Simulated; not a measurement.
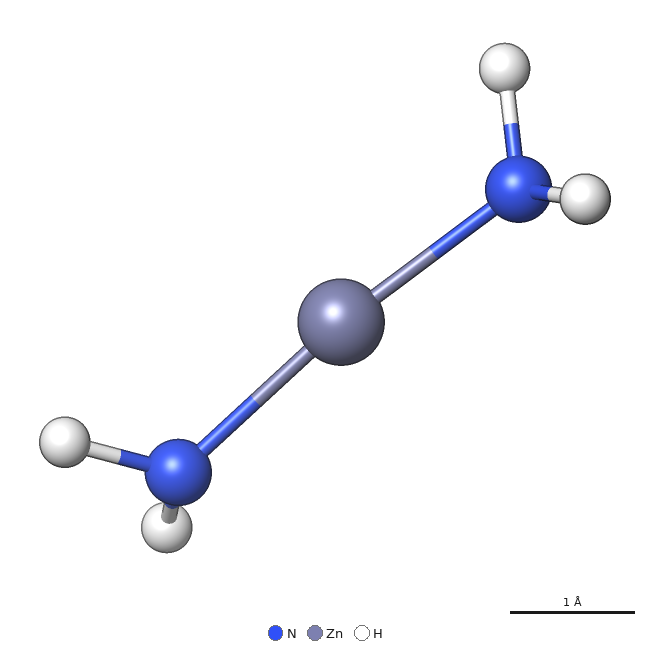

Starting geometry of the run.

The calculation was set up as follows.

```yaml
crystal:
  periodic: [false, false, false]
  atoms:
    - {symbol: N, position_ang: [-1.437046, -0.173464, -1.094470]}
    - {symbol: Zn, position_ang: [0.028102, -0.008502, -0.042343]}
    - {symbol: N, position_ang: [1.594303, 0.125885, 0.857539]}
    - {symbol: H, position_ang: [-2.312252, -0.407595, -0.649214]}
    - {symbol: H, position_ang: [-1.611778, 0.549607, -1.777186]}
    - {symbol: H, position_ang: [2.146879, -0.711525, 0.971016]}
    - {symbol: H, position_ang: [1.591782, 0.625604, 1.734658]}
basis:
  gaussian: {orbitals: def2-SVP}
magnetization: {spin_polarized: true, initial_magnetization: 0}
hamiltonian: {xc: {name: r2SCAN}, dispersion: d4}
md: {timestep: 0.5 fs, n_steps: 30, ensemble: nvt_langevin, temperature: 300, initial_velocities: maxwell_boltzmann, friction: 0.01, seed: 735}
```

Command:

```sh
dft run in.yaml --threads 2 --pin off --events-out ev --progress --plain --max-ram 32768MiB --backend cpu
```

Output (its end):

```
mean field -51453.58608404 eV, -1890.8844120952 hartree, gradient 1.3e-5 eV, S^2 0.000000; 1 other end points of the search recorded, 0 dependent functions left out
the calculation of the forces begins
reference -51453.58609841 eV, -1890.8844126233 hartree; 24, 24 occupied and 55, 55 virtual orbitals, 934 factors
md step    30: t =    15.00 fs  T =   158.6 K  F+E_penalty+E_count = -51453.60605461 eV  E_kin = 0.143509 eV  (31 SCF iters)
Total energy: -51453.60606898 eV, -1890.8851465283 hartree
Atom 0 at    -1.418758    -0.234376    -1.204453 Å, force     0.589504    -0.250150     1.351436 eV/Å
Atom 1 at     0.026427    -0.000963    -0.028845 Å, force     0.244686    -0.380715    -0.471383 eV/Å
Atom 2 at     1.631427     0.116100     0.874045 Å, force     0.167300    -0.281456     0.724621 eV/Å
Atom 3 at    -2.239621    -0.370440    -0.587856 Å, force     0.136037     0.182979    -0.605675 eV/Å
Atom 4 at    -1.596403     0.579822    -1.786782 Å, force    -0.217847     0.221319    -0.031398 eV/Å
Atom 5 at     2.306976    -0.658419     1.041217 Å, force    -0.787109     0.327916    -0.640269 eV/Å
Atom 6 at     1.543609     0.494110     1.827452 Å, force    -0.132571     0.180108    -0.327332 eV/Å
Dipole moment:    -0.176988     0.111457     0.338058 e Å
```

The run converged.

The calculation behind this (7 atoms in its input) needed 97 s (wall time) on 2 threads (processor not recorded). The program was a development build.
